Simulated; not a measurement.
## Molecular dynamics, with input and output: GaH3BrCl (part 1 of 5)

The run: molecular dynamics of GaH3BrCl. Method and program: RKS r2SCAN/def2-SVP.

It belongs to a series of runs on one base structure; here: dynamics from the highest image of the converged band. Figures and captions count atoms from 1; the log counts them from 0 in places.

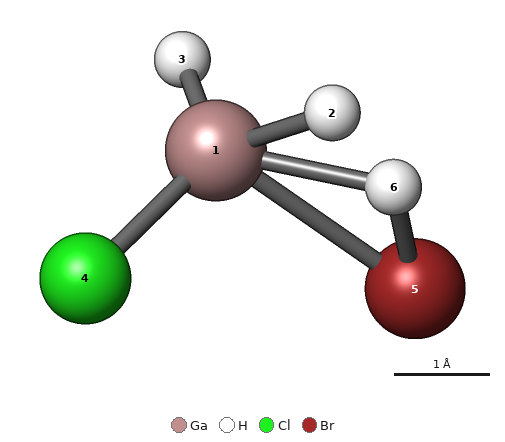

**Figure 1.** The input geometry (ball-and-stick view, seen at a tilt; atoms are numbered from 1 in the order of the input). Sticks mark near contacts. Bond lengths as drawn: Br–Ga 2.68 Å, Br–H 1.62 Å, Cl–Ga 2.14 Å and Ga–H 1.54 to 1.95 Å.

### The input
```yaml
crystal:
  periodic: [false, false, false]
  atoms:
    - { symbol: Ga, position_ang: [-0.09545, -0.200219, -0.046861] }
    - { symbol: H, position_ang: [-0.082893, 0.254016, 1.546511] }
    - { symbol: H, position_ang: [1.199292, -0.095418, -0.875359] }
    - { symbol: Cl, position_ang: [-2.082395, -0.060223, -0.841472] }
    - { symbol: Br, position_ang: [0.036034, -2.488433, 1.333335] }
    - { symbol: H, position_ang: [-0.033587, -0.924422, 1.764846] }
basis:
  gaussian: { orbitals: def2-SVP }
hamiltonian:
  xc: r2scan
md:
  timestep: 0.5
  n_steps: 200
  ensemble: nve
  temperature: 300.0
  initial_velocities: maxwell_boltzmann
  seed: 8723
```

Command:
```bash
dft run input.yaml --threads 4 --pin off --max-ram 5120MiB --backend cpu --events-out ev --progress --plain --runs-dir out
```

### Log
```
Engine: dft, aarch64-unknown-linux-gnu
Functional definition: r2SCAN
  parameter k0 = 0.174
  parameter k1 = 0.065
  parameter a1 = 4.9479
  exchange = r2scan_x(k0 = k0, k1 = k1, a1 = a1)
  correlation = r2scan_c
1069 factors; their error is unknown
mean field evaluation 1: about -134975.6818 eV, gradient 2.6e1 eV
mean field evaluation 2: about -134975.0288 eV, gradient 3.6e1 eV
mean field evaluation 4: about -134976.6633 eV, gradient 1.2e0 eV
mean field evaluation 8: about -134976.5771 eV, gradient 2.8e-2 eV
mean field -134976.57711697 eV, -4960.2977186385 hartree, gradient 1.9e-5 eV, S^2 0.000000; 0 other end points of the search recorded, 0 dependent functions left out
the calculation of the forces begins
reference -134976.57712671 eV, -4960.2977189965 hartree; 43, 43 occupied and 54, 54 virtual orbitals, 1069 factors
md step     0: t =     0.00 fs  T =   300.0 K  F+E_penalty+E_count = -134976.57711697 eV  E_kin = 0.155112 eV  conserved = -134976.42200497 eV  (26 SCF iters)
these checks for a lower state are left out or cut short: starts, cluster_reference, orbital_swaps, neighbouring_geometries, increment
1069 factors; their error is unknown
mean field evaluation 16: about -134976.6673 eV, gradient 7.0e-1 eV
mean field -134976.57662744 eV, -4960.2977006490 hartree, gradient 2.3e-5 eV, S^2 0.000000; 0 other end points of the search recorded, 0 dependent functions left out
the calculation of the forces begins
reference -134976.57663718 eV, -4960.2977010067 hartree; 43, 43 occupied and 54, 54 virtual orbitals, 1069 factors
md step     1: t =     0.50 fs  T =   299.1 K  F+E_penalty+E_count = -134976.57662744 eV  E_kin = 0.154626 eV  conserved = -134976.42200161 eV  (31 SCF iters)
[... from here on the SCF iterations and repeated set-up lines of each step are left out, up to the last step ...]
md step     2: t =     1.00 fs  T =   295.9 K  F+E_penalty+E_count = -134976.57499008 eV  E_kin = 0.152994 eV  conserved = -134976.42199631 eV  (30 SCF iters)
md step     3: t =     1.50 fs  T =   290.7 K  F+E_penalty+E_count = -134976.57228098 eV  E_kin = 0.150292 eV  conserved = -134976.42198914 eV  (30 SCF iters)
md step     4: t =     2.00 fs  T =   283.6 K  F+E_penalty+E_count = -134976.56860545 eV  E_kin = 0.146625 eV  conserved = -134976.42198031 eV  (30 SCF iters)
md step     5: t =     2.50 fs  T =   274.9 K  F+E_penalty+E_count = -134976.56409434 eV  E_kin = 0.142124 eV  conserved = -134976.42197047 eV  (31 SCF iters)
md step     6: t =     3.00 fs  T =   264.9 K  F+E_penalty+E_count = -134976.55889859 eV  E_kin = 0.136939 eV  conserved = -134976.42195953 eV  (29 SCF iters)
md step     7: t =     3.50 fs  T =   253.8 K  F+E_penalty+E_count = -134976.55318581 eV  E_kin = 0.131238 eV  conserved = -134976.42194805 eV  (29 SCF iters)
md step     8: t =     4.00 fs  T =   242.1 K  F+E_penalty+E_count = -134976.54713392 eV  E_kin = 0.125198 eV  conserved = -134976.42193605 eV  (30 SCF iters)
md step     9: t =     4.50 fs  T =   230.2 K  F+E_penalty+E_count = -134976.54092698 eV  E_kin = 0.119003 eV  conserved = -134976.42192437 eV  (30 SCF iters)
md step    10: t =     5.00 fs  T =   218.2 K  F+E_penalty+E_count = -134976.53474749 eV  E_kin = 0.112834 eV  conserved = -134976.42191313 eV  (30 SCF iters)
md step    11: t =     5.50 fs  T =   206.7 K  F+E_penalty+E_count = -134976.52877051 eV  E_kin = 0.106868 eV  conserved = -134976.42190271 eV  (30 SCF iters)
md step    12: t =     6.00 fs  T =   195.9 K  F+E_penalty+E_count = -134976.52315641 eV  E_kin = 0.101263 eV  conserved = -134976.42189369 eV  (29 SCF iters)
md step    13: t =     6.50 fs  T =   186.0 K  F+E_penalty+E_count = -134976.51804330 eV  E_kin = 0.096157 eV  conserved = -134976.42188655 eV  (29 SCF iters)
md step    14: t =     7.00 fs  T =   177.3 K  F+E_penalty+E_count = -134976.51354035 eV  E_kin = 0.091659 eV  conserved = -134976.42188156 eV  (29 SCF iters)
md step    15: t =     7.50 fs  T =   169.9 K  F+E_penalty+E_count = -134976.50972298 eV  E_kin = 0.087844 eV  conserved = -134976.42187891 eV  (30 SCF iters)
md step    16: t =     8.00 fs  T =   163.9 K  F+E_penalty+E_count = -134976.50662997 eV  E_kin = 0.084751 eV  conserved = -134976.42187854 eV  (30 SCF iters)
md step    17: t =     8.50 fs  T =   159.3 K  F+E_penalty+E_count = -134976.50426391 eV  E_kin = 0.082384 eV  conserved = -134976.42188000 eV  (26 SCF iters)
md step    18: t =     9.00 fs  T =   156.1 K  F+E_penalty+E_count = -134976.50259595 eV  E_kin = 0.080713 eV  conserved = -134976.42188317 eV  (30 SCF iters)
md step    19: t =     9.50 fs  T =   154.1 K  F+E_penalty+E_count = -134976.50157228 eV  E_kin = 0.079685 eV  conserved = -134976.42188744 eV  (30 SCF iters)
md step    20: t =    10.00 fs  T =   153.2 K  F+E_penalty+E_count = -134976.50112404 eV  E_kin = 0.079232 eV  conserved = -134976.42189192 eV  (29 SCF iters)
md step    21: t =    10.50 fs  T =   153.3 K  F+E_penalty+E_count = -134976.50117881 eV  E_kin = 0.079283 eV  conserved = -134976.42189605 eV  (29 SCF iters)
md step    22: t =    11.00 fs  T =   154.3 K  F+E_penalty+E_count = -134976.50166925 eV  E_kin = 0.079771 eV  conserved = -134976.42189820 eV  (29 SCF iters)
md step    23: t =    11.50 fs  T =   156.0 K  F+E_penalty+E_count = -134976.50254557 eV  E_kin = 0.080645 eV  conserved = -134976.42190023 eV  (29 SCF iters)
md step    24: t =    12.00 fs  T =   158.3 K  F+E_penalty+E_count = -134976.50377324 eV  E_kin = 0.081872 eV  conserved = -134976.42190109 eV  (29 SCF iters)
md step    25: t =    12.50 fs  T =   161.4 K  F+E_penalty+E_count = -134976.50533679 eV  E_kin = 0.083436 eV  conserved = -134976.42190096 eV  (28 SCF iters)
md step    26: t =    13.00 fs  T =   165.0 K  F+E_penalty+E_count = -134976.50723468 eV  E_kin = 0.085334 eV  conserved = -134976.42190052 eV  (29 SCF iters)
md step    27: t =    13.50 fs  T =   169.4 K  F+E_penalty+E_count = -134976.50947108 eV  E_kin = 0.087571 eV  conserved = -134976.42190047 eV  (29 SCF iters)
md step    28: t =    14.00 fs  T =   174.3 K  F+E_penalty+E_count = -134976.51204596 eV  E_kin = 0.090145 eV  conserved = -134976.42190112 eV  (29 SCF iters)
md step    29: t =    14.50 fs  T =   180.0 K  F+E_penalty+E_count = -134976.51494630 eV  E_kin = 0.093043 eV  conserved = -134976.42190320 eV  (29 SCF iters)
md step    30: t =    15.00 fs  T =   186.1 K  F+E_penalty+E_count = -134976.51813760 eV  E_kin = 0.096231 eV  conserved = -134976.42190683 eV  (28 SCF iters)
md step    31: t =    15.50 fs  T =   192.7 K  F+E_penalty+E_count = -134976.52156062 eV  E_kin = 0.099649 eV  conserved = -134976.42191210 eV  (28 SCF iters)
md step    32: t =    16.00 fs  T =   199.6 K  F+E_penalty+E_count = -134976.52513178 eV  E_kin = 0.103213 eV  conserved = -134976.42191858 eV  (29 SCF iters)
md step    33: t =    16.50 fs  T =   206.6 K  F+E_penalty+E_count = -134976.52874912 eV  E_kin = 0.106823 eV  conserved = -134976.42192566 eV  (29 SCF iters)
md step    34: t =    17.00 fs  T =   213.5 K  F+E_penalty+E_count = -134976.53230220 eV  E_kin = 0.110370 eV  conserved = -134976.42193255 eV  (28 SCF iters)
md step    35: t =    17.50 fs  T =   220.0 K  F+E_penalty+E_count = -134976.53568537 eV  E_kin = 0.113747 eV  conserved = -134976.42193828 eV  (26 SCF iters)
md step    36: t =    18.00 fs  T =   226.0 K  F+E_penalty+E_count = -134976.53881261 eV  E_kin = 0.116871 eV  conserved = -134976.42194194 eV  (28 SCF iters)
md step    37: t =    18.50 fs  T =   231.5 K  F+E_penalty+E_count = -134976.54163148 eV  E_kin = 0.119689 eV  conserved = -134976.42194283 eV  (30 SCF iters)
md step    38: t =    19.00 fs  T =   236.3 K  F+E_penalty+E_count = -134976.54413354 eV  E_kin = 0.122193 eV  conserved = -134976.42194076 eV  (30 SCF iters)
md step    39: t =    19.50 fs  T =   240.6 K  F+E_penalty+E_count = -134976.54635832 eV  E_kin = 0.124422 eV  conserved = -134976.42193585 eV  (30 SCF iters)
md step    40: t =    20.00 fs  T =   244.6 K  F+E_penalty+E_count = -134976.54839086 eV  E_kin = 0.126462 eV  conserved = -134976.42192860 eV  (30 SCF iters)
md step    41: t =    20.50 fs  T =   248.4 K  F+E_penalty+E_count = -134976.55035184 eV  E_kin = 0.128432 eV  conserved = -134976.42192011 eV  (29 SCF iters)
md step    42: t =    21.00 fs  T =   252.3 K  F+E_penalty+E_count = -134976.55238071 eV  E_kin = 0.130469 eV  conserved = -134976.42191168 eV  (29 SCF iters)
md step    43: t =    21.50 fs  T =   256.7 K  F+E_penalty+E_count = -134976.55461499 eV  E_kin = 0.132710 eV  conserved = -134976.42190473 eV  (29 SCF iters)
md step    44: t =    22.00 fs  T =   261.6 K  F+E_penalty+E_count = -134976.55716847 eV  E_kin = 0.135268 eV  conserved = -134976.42190041 eV  (29 SCF iters)
md step    45: t =    22.50 fs  T =   267.3 K  F+E_penalty+E_count = -134976.56011335 eV  E_kin = 0.138214 eV  conserved = -134976.42189914 eV  (26 SCF iters)
md step    46: t =    23.00 fs  T =   273.8 K  F+E_penalty+E_count = -134976.56347085 eV  E_kin = 0.141570 eV  conserved = -134976.42190110 eV  (25 SCF iters)
md step    47: t =    23.50 fs  T =   281.0 K  F+E_penalty+E_count = -134976.56721029 eV  E_kin = 0.145305 eV  conserved = -134976.42190578 eV  (25 SCF iters)
md step    48: t =    24.00 fs  T =   288.8 K  F+E_penalty+E_count = -134976.57125801 eV  E_kin = 0.149346 eV  conserved = -134976.42191192 eV  (26 SCF iters)
md step    49: t =    24.50 fs  T =   297.1 K  F+E_penalty+E_count = -134976.57551448 eV  E_kin = 0.153596 eV  conserved = -134976.42191853 eV  (25 SCF iters)
md step    50: t =    25.00 fs  T =   305.5 K  F+E_penalty+E_count = -134976.57987313 eV  E_kin = 0.157949 eV  conserved = -134976.42192437 eV  (25 SCF iters)
md step    51: t =    25.50 fs  T =   313.9 K  F+E_penalty+E_count = -134976.58423955 eV  E_kin = 0.162311 eV  conserved = -134976.42192847 eV  (25 SCF iters)
md step    52: t =    26.00 fs  T =   322.2 K  F+E_penalty+E_count = -134976.58854598 eV  E_kin = 0.166616 eV  conserved = -134976.42193024 eV  (25 SCF iters)
md step    53: t =    26.50 fs  T =   330.4 K  F+E_penalty+E_count = -134976.59275976 eV  E_kin = 0.170830 eV  conserved = -134976.42193005 eV  (26 SCF iters)
md step    54: t =    27.00 fs  T =   338.4 K  F+E_penalty+E_count = -134976.59688262 eV  E_kin = 0.174955 eV  conserved = -134976.42192808 eV  (26 SCF iters)
md step    55: t =    27.50 fs  T =   346.2 K  F+E_penalty+E_count = -134976.60094523 eV  E_kin = 0.179020 eV  conserved = -134976.42192524 eV  (26 SCF iters)
md step    56: t =    28.00 fs  T =   354.1 K  F+E_penalty+E_count = -134976.60499504 eV  E_kin = 0.183073 eV  conserved = -134976.42192203 eV  (25 SCF iters)
md step    57: t =    28.50 fs  T =   362.0 K  F+E_penalty+E_count = -134976.60908377 eV  E_kin = 0.187164 eV  conserved = -134976.42191949 eV  (25 SCF iters)
md step    58: t =    29.00 fs  T =   370.1 K  F+E_penalty+E_count = -134976.61325370 eV  E_kin = 0.191335 eV  conserved = -134976.42191848 eV  (26 SCF iters)
md step    59: t =    29.50 fs  T =   378.3 K  F+E_penalty+E_count = -134976.61752645 eV  E_kin = 0.195608 eV  conserved = -134976.42191861 eV  (26 SCF iters)
md step    60: t =    30.00 fs  T =   386.8 K  F+E_penalty+E_count = -134976.62190040 eV  E_kin = 0.199980 eV  conserved = -134976.42192055 eV  (25 SCF iters)
md step    61: t =    30.50 fs  T =   395.4 K  F+E_penalty+E_count = -134976.62634904 eV  E_kin = 0.204425 eV  conserved = -134976.42192365 eV  (25 SCF iters)
md step    62: t =    31.00 fs  T =   404.0 K  F+E_penalty+E_count = -134976.63082788 eV  E_kin = 0.208901 eV  conserved = -134976.42192716 eV  (26 SCF iters)
md step    63: t =    31.50 fs  T =   412.6 K  F+E_penalty+E_count = -134976.63528435 eV  E_kin = 0.213354 eV  conserved = -134976.42193076 eV  (26 SCF iters)
md step    64: t =    32.00 fs  T =   421.1 K  F+E_penalty+E_count = -134976.63966756 eV  E_kin = 0.217734 eV  conserved = -134976.42193316 eV  (25 SCF iters)
md step    65: t =    32.50 fs  T =   429.4 K  F+E_penalty+E_count = -134976.64394102 eV  E_kin = 0.222007 eV  conserved = -134976.42193423 eV  (26 SCF iters)
md step    66: t =    33.00 fs  T =   437.4 K  F+E_penalty+E_count = -134976.64808801 eV  E_kin = 0.226154 eV  conserved = -134976.42193398 eV  (25 SCF iters)
md step    67: t =    33.50 fs  T =   445.2 K  F+E_penalty+E_count = -134976.65211110 eV  E_kin = 0.230178 eV  conserved = -134976.42193327 eV  (25 SCF iters)
md step    68: t =    34.00 fs  T =   452.7 K  F+E_penalty+E_count = -134976.65602230 eV  E_kin = 0.234089 eV  conserved = -134976.42193283 eV  (25 SCF iters)
md step    69: t =    34.50 fs  T =   460.1 K  F+E_penalty+E_count = -134976.65982964 eV  E_kin = 0.237896 eV  conserved = -134976.42193359 eV  (25 SCF iters)
md step    70: t =    35.00 fs  T =   467.2 K  F+E_penalty+E_count = -134976.66352290 eV  E_kin = 0.241586 eV  conserved = -134976.42193644 eV  (26 SCF iters)
md step    71: t =    35.50 fs  T =   474.1 K  F+E_penalty+E_count = -134976.66706357 eV  E_kin = 0.245122 eV  conserved = -134976.42194138 eV  (26 SCF iters)
md step    72: t =    36.00 fs  T =   480.5 K  F+E_penalty+E_count = -134976.67038444 eV  E_kin = 0.248437 eV  conserved = -134976.42194775 eV  (26 SCF iters)
md step    73: t =    36.50 fs  T =   486.3 K  F+E_penalty+E_count = -134976.67339970 eV  E_kin = 0.251445 eV  conserved = -134976.42195457 eV  (26 SCF iters)
md step    74: t =    37.00 fs  T =   491.4 K  F+E_penalty+E_count = -134976.67602292 eV  E_kin = 0.254063 eV  conserved = -134976.42196034 eV  (26 SCF iters)
md step    75: t =    37.50 fs  T =   495.6 K  F+E_penalty+E_count = -134976.67818895 eV  E_kin = 0.256226 eV  conserved = -134976.42196311 eV  (26 SCF iters)
md step    76: t =    38.00 fs  T =   498.8 K  F+E_penalty+E_count = -134976.67987578 eV  E_kin = 0.257913 eV  conserved = -134976.42196308 eV  (25 SCF iters)
md step    77: t =    38.50 fs  T =   501.2 K  F+E_penalty+E_count = -134976.68111273 eV  E_kin = 0.259153 eV  conserved = -134976.42195954 eV  (26 SCF iters)
md step    78: t =    39.00 fs  T =   502.9 K  F+E_penalty+E_count = -134976.68198242 eV  E_kin = 0.260029 eV  conserved = -134976.42195321 eV  (26 SCF iters)
md step    79: t =    39.50 fs  T =   504.1 K  F+E_penalty+E_count = -134976.68260840 eV  E_kin = 0.260663 eV  conserved = -134976.42194551 eV  (25 SCF iters)
md step    80: t =    40.00 fs  T =   505.2 K  F+E_penalty+E_count = -134976.68313402 eV  E_kin = 0.261196 eV  conserved = -134976.42193794 eV  (25 SCF iters)
md step    81: t =    40.50 fs  T =   506.3 K  F+E_penalty+E_count = -134976.68369774 eV  E_kin = 0.261766 eV  conserved = -134976.42193201 eV  (26 SCF iters)
md step    82: t =    41.00 fs  T =   507.7 K  F+E_penalty+E_count = -134976.68440825 eV  E_kin = 0.262480 eV  conserved = -134976.42192873 eV  (26 SCF iters)
md step    83: t =    41.50 fs  T =   509.4 K  F+E_penalty+E_count = -134976.68532538 eV  E_kin = 0.263397 eV  conserved = -134976.42192881 eV  (26 SCF iters)
md step    84: t =    42.00 fs  T =   511.6 K  F+E_penalty+E_count = -134976.68644914 eV  E_kin = 0.264517 eV  conserved = -134976.42193205 eV  (25 SCF iters)
md step    85: t =    42.50 fs  T =   514.0 K  F+E_penalty+E_count = -134976.68772093 eV  E_kin = 0.265783 eV  conserved = -134976.42193804 eV  (26 SCF iters)
md step    86: t =    43.00 fs  T =   516.6 K  F+E_penalty+E_count = -134976.68903364 eV  E_kin = 0.267088 eV  conserved = -134976.42194538 eV  (26 SCF iters)
md step    87: t =    43.50 fs  T =   518.9 K  F+E_penalty+E_count = -134976.69025215 eV  E_kin = 0.268300 eV  conserved = -134976.42195237 eV  (25 SCF iters)
md step    88: t =    44.00 fs  T =   520.8 K  F+E_penalty+E_count = -134976.69123911 eV  E_kin = 0.269281 eV  conserved = -134976.42195768 eV  (25 SCF iters)
md step    89: t =    44.50 fs  T =   522.0 K  F+E_penalty+E_count = -134976.69188040 eV  E_kin = 0.269920 eV  conserved = -134976.42195996 eV  (25 SCF iters)
md step    90: t =    45.00 fs  T =   522.5 K  F+E_penalty+E_count = -134976.69210767 eV  E_kin = 0.270149 eV  conserved = -134976.42195841 eV  (26 SCF iters)
md step    91: t =    45.50 fs  T =   522.1 K  F+E_penalty+E_count = -134976.69191124 eV  E_kin = 0.269958 eV  conserved = -134976.42195291 eV  (26 SCF iters)
md step    92: t =    46.00 fs  T =   521.0 K  F+E_penalty+E_count = -134976.69134158 eV  E_kin = 0.269397 eV  conserved = -134976.42194445 eV  (25 SCF iters)
md step    93: t =    46.50 fs  T =   519.4 K  F+E_penalty+E_count = -134976.69049713 eV  E_kin = 0.268562 eV  conserved = -134976.42193490 eV  (25 SCF iters)
md step    94: t =    47.00 fs  T =   517.5 K  F+E_penalty+E_count = -134976.68950072 eV  E_kin = 0.267575 eV  conserved = -134976.42192595 eV  (26 SCF iters)
md step    95: t =    47.50 fs  T =   515.5 K  F+E_penalty+E_count = -134976.68847199 eV  E_kin = 0.266552 eV  conserved = -134976.42191957 eV  (26 SCF iters)
md step    96: t =    48.00 fs  T =   513.7 K  F+E_penalty+E_count = -134976.68749972 eV  E_kin = 0.265583 eV  conserved = -134976.42191699 eV  (26 SCF iters)
md step    97: t =    48.50 fs  T =   512.0 K  F+E_penalty+E_count = -134976.68662317 eV  E_kin = 0.264705 eV  conserved = -134976.42191854 eV  (26 SCF iters)
md step    98: t =    49.00 fs  T =   510.4 K  F+E_penalty+E_count = -134976.68582617 eV  E_kin = 0.263902 eV  conserved = -134976.42192371 eV  (26 SCF iters)
md step    99: t =    49.50 fs  T =   508.9 K  F+E_penalty+E_count = -134976.68504525 eV  E_kin = 0.263114 eV  conserved = -134976.42193128 eV  (26 SCF iters)
md step   100: t =    50.00 fs  T =   507.2 K  F+E_penalty+E_count = -134976.68418890 eV  E_kin = 0.262250 eV  conserved = -134976.42193915 eV  (26 SCF iters)
md step   101: t =    50.50 fs  T =   505.2 K  F+E_penalty+E_count = -134976.68316427 eV  E_kin = 0.261219 eV  conserved = -134976.42194558 eV  (26 SCF iters)
md step   102: t =    51.00 fs  T =   502.8 K  F+E_penalty+E_count = -134976.68190245 eV  E_kin = 0.259953 eV  conserved = -134976.42194961 eV  (25 SCF iters)
md step   103: t =    51.50 fs  T =   499.8 K  F+E_penalty+E_count = -134976.68037628 eV  E_kin = 0.258426 eV  conserved = -134976.42195017 eV  (26 SCF iters)
md step   104: t =    52.00 fs  T =   496.4 K  F+E_penalty+E_count = -134976.67861034 eV  E_kin = 0.256663 eV  conserved = -134976.42194740 eV  (25 SCF iters)
md step   105: t =    52.50 fs  T =   492.7 K  F+E_penalty+E_count = -134976.67667782 eV  E_kin = 0.254736 eV  conserved = -134976.42194203 eV  (26 SCF iters)
md step   106: t =    53.00 fs  T =   488.8 K  F+E_penalty+E_count = -134976.67468828 eV  E_kin = 0.252753 eV  conserved = -134976.42193522 eV  (25 SCF iters)
md step   107: t =    53.50 fs  T =   485.1 K  F+E_penalty+E_count = -134976.67276813 eV  E_kin = 0.250840 eV  conserved = -134976.42192821 eV  (26 SCF iters)
md step   108: t =    54.00 fs  T =   481.8 K  F+E_penalty+E_count = -134976.67103907 eV  E_kin = 0.249117 eV  conserved = -134976.42192232 eV  (26 SCF iters)
md step   109: t =    54.50 fs  T =   479.0 K  F+E_penalty+E_count = -134976.66959714 eV  E_kin = 0.247679 eV  conserved = -134976.42191857 eV  (26 SCF iters)
md step   110: t =    55.00 fs  T =   476.9 K  F+E_penalty+E_count = -134976.66849732 eV  E_kin = 0.246580 eV  conserved = -134976.42191754 eV  (25 SCF iters)
md step   111: t =    55.50 fs  T =   475.4 K  F+E_penalty+E_count = -134976.66774537 eV  E_kin = 0.245826 eV  conserved = -134976.42191897 eV  (26 SCF iters)
```

Run time: the r2SCAN/def2-SVP dynamics run behind this (6 atoms in its input) took 4.9 min of wall time on 4 threads of Arm Neoverse V2, with a peak memory of 0.17 GiB. The host was shared, so the time is rough. The program was a development build.
